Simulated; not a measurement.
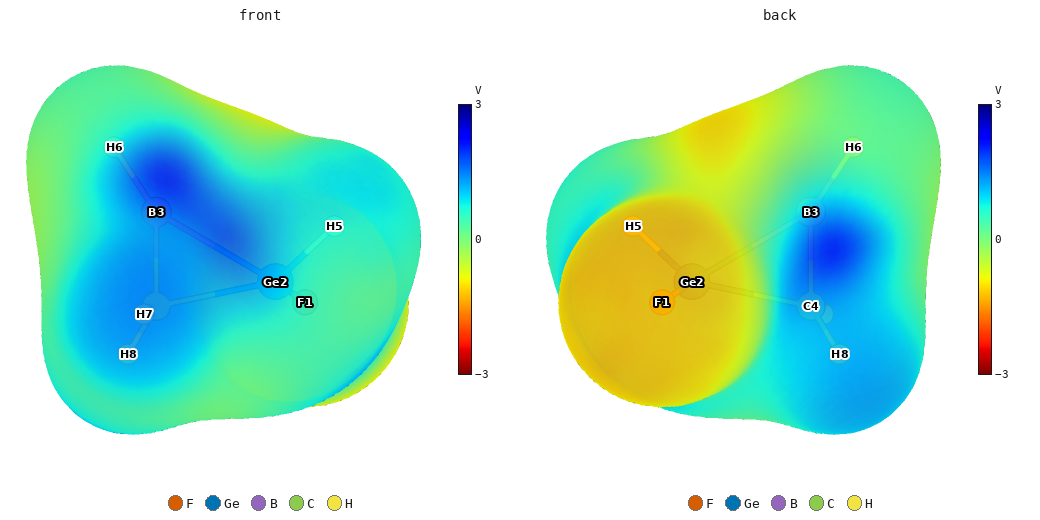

Figure 1: CH₄BFGe (SMILES [F][GeH]1[BH][CH2]1). The molecular electrostatic potential painted on the density surface at 0.002 e/bohr³, seen from the front and from behind; red is negative and blue positive.

These are results of SCF lc_wpbe, Gaussian basis, not measurements.

The calculation's input:

```
crystal:
  periodic: [false, false, false]
  atoms:
    - { symbol: F, position_ang: [-2.3292, -0.2577, 0.3273] }
    - { symbol: Ge, position_ang: [-0.946, 0.2489, -0.5839] }
    - { symbol: B, position_ang: [0.6138, 0.4238, 0.8261] }
    - { symbol: C, position_ang: [0.6706, -0.7062, -0.229] }
    - { symbol: H, position_ang: [-0.9369, 1.5941, -1.3632] }
    - { symbol: H, position_ang: [1.1579, 0.9693, 1.7609] }
    - { symbol: H, position_ang: [1.4108, -0.6259, -0.9976] }
    - { symbol: H, position_ang: [0.4512, -1.7033, 0.2037] }
basis:
  gaussian:
    orbitals: def2-SVPD
hamiltonian:
  xc: lc_wpbe
output:
  orbitals: {}
```

Launched as:

```sh
python energy_ch4bfge.py
```

Which sites attract a positive test charge, and which a negative one?

A positive charge is drawn to the negative regions and a negative charge to the positive ones. The most negative region (about −1.3 V) lies over F1, the most positive (about +2.0 V) over B3.

Cost: the run behind this (8 atoms in its input) took 4 s of wall time on one thread of Arm Neoverse V2. The host was shared, so the time is rough. The program was a development build.
